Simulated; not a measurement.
# The potential across Rh(110)-(1x2) missing row

A slab of Rh(110)-(1x2) missing row between vacuum on both sides (PBE, 8 × 22 k-points in the plane). The curve is the electrostatic potential energy of an electron, averaged over planes parallel to the surface; zero is the Fermi level.

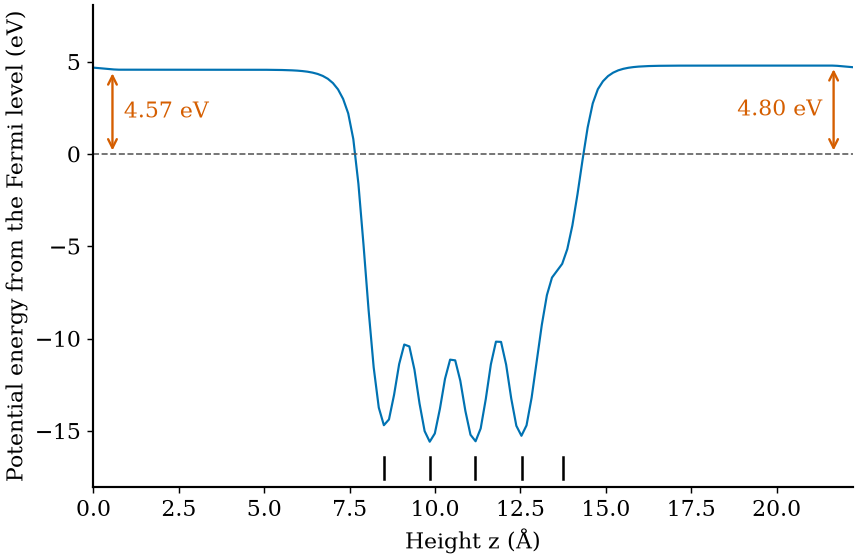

Away from the slab the potential is flat, and its height above the Fermi level is the work function: 4.80 eV on the upper face and 4.57 eV on the lower one. The difference of 0.23 eV is the step that the slab's dipole makes between its two sides. The ticks at the foot mark the five atomic layers, 5.2 Å from the first to the last. Rows are missing on the upper face alone. Near the atoms the curve depends on how their cores are smoothed; only its flat parts count here. With so few layers the work function can still change by about a tenth of an eV as the slab grows.

Values given without a source come from calculations.

Cost of the run (SCF and DOS, PBE, Rh, 9 atoms, k-mesh 8×22×1, cutoff 420 eV): 2.6 min of wall time on 4 threads of Arm Neoverse V1, shared host.
